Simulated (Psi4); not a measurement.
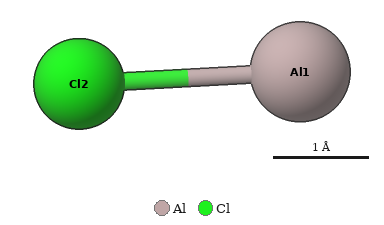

**Figure 1.** The structure as given in the input (ball-and-stick view, seen at a tilt; atoms are numbered from 1 in the order of the input). Sticks mark near contacts.

# Excited-state calculation, with input and output: AlCl (part 1 of 4)

System: AlCl (aluminium monochloride), SMILES [Al][Cl].
Method: EOM-CC2/pcseg-1, RHF (Psi4 1.11).

A bond length was changed on purpose from its optimised value.

What the program printed:
```
Psi4 1.11 release

    Primary   basis highest AM E, G, H:  7, 6, 3
    Auxiliary basis highest AM E, G, H:  7, 7, 4
    Onebody   basis highest AM E, G, H:  -, -, -
    Solid Harmonics ordering:            Gaussian

   => Loading Basis Set <=

    Name: PCSEG-1
    Role: ORBITAL
    Keyword: BASIS

         ---------------------------------------------------------
                                   SCF
                              RHF Reference
                        1 Threads,   1525 MiB Core
         ---------------------------------------------------------

  ==> Geometry <==

    Molecular point group: c1
    Full point group: C_inf_v

    Geometry (in Angstrom), charge = 0, multiplicity = 1:

       Center              X                  Y                   Z               Mass
    ------------   -----------------  -----------------  -----------------  -----------------
         AL           0.000000000000     0.000000000000    -1.322598891084    26.981538530000
         CL           0.000000000000     0.000000000000     1.020501108916    34.968852682000

  Running in c1 symmetry.

  Rotational constants: A = ************  B =      0.20161  C =      0.20161 [cm^-1]
  Rotational constants: A = ************  B =   6044.09819  C =   6044.09819 [MHz]
  Nuclear repulsion =   49.911725303260631

  Charge       = 0
  Multiplicity = 1
  Electrons    = 30
  Nalpha       = 15
  Nbeta        = 15

  ==> Algorithm <==

  SCF Algorithm Type is PK.
  DIIS enabled.
  MOM disabled.
  Fractional occupation disabled.
  Guess Type is SAD.
  Energy threshold   = 1.00e-10
  Density threshold  = 1.00e-10
  Integral threshold = 1.00e-12

  ==> Primary Basis <==

  Basis Set: PCSEG-1
    Blend: PCSEG-1
    Number of shells: 16
    Number of basis functions: 36
    Number of Cartesian functions: 38
    Spherical Harmonics?: true
    Max angular momentum: 2

  ==> Integral Setup <==

  Using in-core PK algorithm.
   Calculation information:
      Number of atoms:                   2
      Number of AO shells:              16
      Number of primitives:             44
      Number of atomic orbitals:        38
      Number of basis functions:        36

      Integral cutoff                 1.00e-12
      Number of threads:                 1

  Performing in-core PK
  Using 444222 doubles for integral storage.
  We computed 8879 shell quartets total.
  Whereas there are 9316 unique shell quartets.

  ==> DiskJK: Disk-Based J/K Matrices <==

    J tasked:                  Yes
    K tasked:                  Yes
    wK tasked:                  No
    Memory [MiB]:             1144
    Schwarz Cutoff:          1E-12

  Minimum eigenvalue in the overlap matrix is 5.5596177253E-02.
  Reciprocal condition number of the overlap matrix is 1.8625616153E-02.
    Using symmetric orthogonalization.

  ==> Pre-Iterations <==

  SCF Guess: Superposition of Atomic Densities via on-the-fly atomic UHF (no occupation information).

   -------------------------
    Irrep   Nso     Nmo
   -------------------------
     A         36      36
   -------------------------
    Total      36      36
   -------------------------

  ==> Iterations <==

                        Total Energy        Delta E     RMS |[F,P]|

   @RHF iter SAD:  -700.76564587024473   -7.00766e+02   0.00000e+00
   @RHF iter   1:  -701.39550824528646   -6.29862e-01   4.80896e-03 ADIIS/DIIS
   @RHF iter   2:  -701.41500850226237   -1.95003e-02   2.21628e-03 ADIIS/DIIS
   @RHF iter   3:  -701.41912775438118   -4.11925e-03   2.03533e-04 ADIIS/DIIS
   @RHF iter   4:  -701.41922959167744   -1.01837e-04   5.15689e-05 DIIS
   @RHF iter   5:  -701.41923786387440   -8.27220e-06   1.13341e-05 DIIS
   @RHF iter   6:  -701.41923830063763   -4.36763e-07   1.94081e-06 DIIS
   @RHF iter   7:  -701.41923831058830   -9.95067e-09   3.19642e-07 DIIS
   @RHF iter   8:  -701.41923831074791   -1.59616e-10   6.84083e-08 DIIS
   @RHF iter   9:  -701.41923831075496   -7.04858e-12   9.09845e-09 DIIS
   @RHF iter  10:  -701.41923831075519   -2.27374e-13   1.71506e-09 DIIS
   @RHF iter  11:  -701.41923831075542   -2.27374e-13   1.47402e-10 DIIS
   @RHF iter  12:  -701.41923831075542    0.00000e+00   2.00213e-11 DIIS
  Energy and wave function converged.

  ==> Post-Iterations <==

    Orbital Energies [Eh]
    ---------------------

    Doubly Occupied:

       1A   -104.756736     2A    -58.518917     3A    -10.498296
       4A     -7.977039     5A     -7.975631     6A     -7.975631
       7A     -4.946612     8A     -3.262787     9A     -3.262787
      10A     -3.262091    11A     -1.032516    12A     -0.518820
      13A     -0.435637    14A     -0.435637    15A     -0.348772

    Virtual:

      16A      0.015206    17A      0.015206    18A      0.083974
      19A      0.205206    20A      0.243396    21A      0.243396
      22A      0.289503    23A      0.553715    24A      0.581833
      25A      0.581833    26A      0.748796    27A      0.748796
      28A      0.750264    29A      0.750264    30A      0.789883
      31A      0.845851    32A      1.016894    33A      1.016894
      34A      1.071412    35A      1.071412    36A      1.347151

    Final Occupation by Irrep:
              A
    DOCC [    15 ]
    NA   [    15 ]
    NB   [    15 ]

  @RHF Final Energy:  -701.41923831075542

   => Energetics <=

    Nuclear Repulsion Energy =             49.9117253032606314
    One-Electron Energy =               -1072.2461096371591793
    Two-Electron Energy =                 320.9151460231432225
    Total Energy =                       -701.4192383107554178

Computation Completed

Properties will be evaluated at   0.000000,   0.000000,   0.000000 [a0]

Properties computed using the SCF density matrix

 Multipole Moments:

 ------------------------------------------------------------------------------------
     Multipole            Electronic (a.u.)      Nuclear  (a.u.)        Total (a.u.)
 ------------------------------------------------------------------------------------

 L = 1.  Multiply by 2.5417464519 to convert [e a0] to [Debye]
 Dipole X            :          0.0000000            0.0000000            0.0000000
 Dipole Y            :          0.0000000            0.0000000            0.0000000
 Dipole Z            :         -1.6700446            0.2924035           -1.3776411
 Magnitude           :                                                    1.3776411

 ------------------------------------------------------------------------------------

	total time  =          1 seconds =       0.02 minutes
 MINTS: Wrapper to libmints.

   Calculation information:
      Number of threads:                 1
      Number of atoms:                   2
      Number of AO shells:              16
      Number of SO shells:              16
      Number of primitives:             44
      Number of atomic orbitals:        38
      Number of basis functions:        36

      Number of irreps:                  1
      Integral cutoff                 1.00e-12
      Number of functions per irrep: [  36 ]

 OEINTS: Overlap, kinetic, potential, dipole, and quadrupole integrals
         stored in file 35.

      Computing two-electron integrals...done
      Computed 51229 non-zero two-electron integrals.
        Stored in file 33.

	Wfn Parameters:
	--------------------
	Wavefunction         = EOM_CC2
	Number of irreps     = 1
	Number of MOs        = 36
	Number of active MOs = 36
	AO-Basis             = NONE
	Semicanonical        = false
	Reference            = RHF
	Print Level          = 1

	IRREP	# MOs	# FZDC	# DOCC	# SOCC	# VIRT	# FZVR
	-----	-----	------	------	------	------	------
	 A	   36	    0	    15	    0	    21	    0
	Transforming integrals...
	IWL integrals will be deleted.
	(OO|OO)...
	Presorting SO-basis two-electron integrals.
	Sorting File: SO Ints (nn|nn) nbuckets = 1
	Constructing frozen core operators
	Starting first half-transformation.
	Sorting half-transformed integrals.
	First half integral transformation complete.
	Starting second half-transformation.
	Two-electron integral transformation complete.
	(OO|OV)...
	Starting second half-transformation.
	Two-electron integral transformation complete.
	(OO|VV)...
	Starting second half-transformation.
	Two-electron integral transformation complete.
	(OV|OO)...
	Starting first half-transformation.
	Sorting half-transformed integrals.
	First half integral transformation complete.
	Starting second half-transformation.
	Two-electron integral transformation complete.
	(OV|OV)...
	Starting second half-transformation.
	Two-electron integral transformation complete.
	(OV|VV)...
	Starting second half-transformation.
	Two-electron integral transformation complete.
	(VV|OO)...
	Starting first half-transformation.
	Sorting half-transformed integrals.
	First half integral transformation complete.
	Starting second half-transformation.
	Two-electron integral transformation complete.
	(VV|OV)...
	Starting second half-transformation.
	Two-electron integral transformation complete.
	(VV|VV)...
	Starting second half-transformation.
	Two-electron integral transformation complete.
	Frozen core energy     =      0.00000000000000

	Size of irrep 0 of <ab|cd> integrals:      0.194 (MW) /      1.556 (MB)
	Total:                                     0.194 (MW) /      1.556 (MB)

	Size of irrep 0 of <ia|bc> integrals:      0.139 (MW) /      1.111 (MB)
	Total:                                     0.139 (MW) /      1.111 (MB)

	Size of irrep 0 of tijab amplitudes:       0.099 (MW) /      0.794 (MB)
	Total:                                     0.099 (MW) /      0.794 (MB)

	Nuclear Rep. energy          =     49.91172530326063
	SCF energy                   =   -701.41923831075542
	One-electron energy          =  -1072.24610963773694
	Two-electron energy          =    320.91514602372081
	Reference energy             =   -701.41923831075553

	total time  =          0 seconds =       0.00 minutes
            **************************
            *                        *
            *        CCENERGY        *
            *                        *
            **************************

    Nuclear Rep. energy (wfn)     =   49.911725303260631
    SCF energy          (wfn)     = -701.419238310755418
    Reference energy    (file100) = -701.419238310755532

    Input parameters:
    -----------------
    Wave function   =     EOM_CC2
    Reference wfn   =     RHF
    Brueckner       =     No
    Memory (Mbytes) =     1600.0
    Maxiter         =     50
    R_Convergence   =     1.0e-07
    E_Convergence   =     1.0e-08
    Restart         =     Yes
    DIIS            =     Yes
    AO Basis        =     NONE
    ABCD            =     NEW
    Cache Level     =     2
    Cache Type      =     LOW
    Print Level     =     1
    Num. of threads =     1
    # Amps to Print =     10
    Print MP2 Amps? =     No
    Analyze T2 Amps =     No
    Print Pair Ener =     No
    Local CC        =     No
    SCS-MP2         =     False
    SCSN-MP2        =     False
    SCS-CCSD        =     False

MP2 correlation energy -0.1826740317581499
                Solving CC Amplitude Equations
                ------------------------------
  Iter             Energy              RMS        T1Diag      D1Diag    New D1Diag    D2Diag
  ----     ---------------------    ---------   ----------  ----------  ----------   --------
     0        -0.182674031758150    0.000e+00    0.000000    0.000000    0.000000    0.146932
     1        -0.182630699968976    2.869e-02    0.005239    0.016300    0.016300    0.146932
     2        -0.183767124244082    1.084e-02    0.006514    0.020220    0.020220    0.147846
     3        -0.184224428074341    7.054e-03    0.008475    0.027437    0.027437    0.148383
     4        -0.184229691080478    1.552e-03    0.008799    0.029023    0.029023    0.148279
     5        -0.184234412431648    5.107e-04    0.008872    0.029524    0.029524    0.148249
     6        -0.184237836322205    9.838e-05    0.008882    0.029590    0.029590    0.148245
     7        -0.184237918663430    2.519e-05    0.008883    0.029603    0.029603    0.148245
     8        -0.184237605870410    6.680e-06    0.008883    0.029599    0.029599    0.148245
     9        -0.184237600683476    2.017e-06    0.008883    0.029600    0.029600    0.148245
    10        -0.184237606979779    4.410e-07    0.008883    0.029600    0.029600    0.148245
    11        -0.184237611185762    9.268e-08    0.008883    0.029600    0.029600    0.148245

    Iterations converged.

    Largest TIA Amplitudes:
             12   1         0.0257147830
             13   0         0.0257147830
             11   2         0.0166281337
             14   2         0.0113756101
             12   0         0.0111855177
             13   1        -0.0111855177
             11   6         0.0091896804
             12   4         0.0086627645
             13   5        -0.0086627645
             11   3         0.0049614332

    Largest TIjAb Amplitudes:
     14  14   0   0        -0.0500374937
     14  14   1   1        -0.0500374937
     14  14   2   2        -0.0322860749
     12  12   8   8        -0.0311095059
     13  13   9   9        -0.0311095059
     14  14   6   6        -0.0305621909
     12  12  16  16        -0.0283327104
     12  12  17  17        -0.0283327104
     13  13  16  16        -0.0283327104
     13  13  17  17        -0.0283327104

    SCF energy       (wfn)                    = -701.419238310755418
    Reference energy (file100)                = -701.419238310755532

    Opposite-spin MP2 correlation energy      =   -0.136978057518378
    Same-spin MP2 correlation energy          =   -0.045695974239772
    Singles MP2 correlation energy            =   -0.000000000000000
    MP2 correlation energy                    =   -0.182674031758150
      * MP2 total energy                      = -701.601912342513629
    CC2 correlation energy                    =   -0.184237611185762
      * CC2 total energy                      = -701.603475921941254

			**************************
			*                        *
			*         CCHBAR         *
			*                        *
			**************************

	**********************************************************
	*  CCEOM: An Equation of Motion Coupled Cluster Program  *
	**********************************************************

	Nuclear Rep. energy (wfn)     =   49.911725303260631
	SCF energy          (wfn)     = -701.419238310755418
	Reference energy    (file100) = -701.419238310755532
	CC2 energy          (file100) =   -0.184237611185762

	Input parameters:
	-----------------
	Reference wfn   =     RHF
	Reference EOM wfn=     RHF
	Memory (Mbytes) =  1600.0
	ABCD            =     NEW
	Cache Level     =    2
	Cache Type      =     LRU
	Num. of threads =     1
	Local CC        =     No

	CCEOM parameters:
	-----------------
	States sought per irrep     = A 4,
	Max. number of iterations   =    80
	Vectors stored per root     =    12
	Print HbarSS iterations?    =     0
	Excitation range for HBarSS =     2
	Eigenvalue tolerance        = 1.0e-05
	Eigenvalue toleranceSS      = 1.0e-06
	Residual vector tolerance   = 1.0e-04
	Residual vector toleranceSS = 1.0e-06
	Complex tolerance           = 1.0e-12
	Root for properties         =     4
	Sym of state for properties =      A
	Guess vectors taken from    = SINGLES
	Restart EOM CC3             = NO
	Collapse with last vector   = YES

Fae   dot Fae   total   11.2476492285
Fmi   dot Fmi   total 14759.7573818085
Fme   dot Fme   total    0.0000503613
WMBIJ dot WMBIJ total    0.0000000000
Wmbij dot Wmbij total    0.0000000000
WMbIj dot WMbIj total    0.0000000000
WmBiJ dot WmBiJ total    0.0000000000
Symmetry of ground state: A
Symmetry of excited state: A
Symmetry of right eigenvector: A
Seeking states with multiplicity of 1
Obtaining initial guess from singles-singles block of Hbar...Done.
```

Cost: the Psi4 run behind this (2 atoms in its input) took 9.6 s on one thread of Intel Xeon Platinum 8488C (Sapphire Rapids). The host was shared with other jobs, which can slow a run.
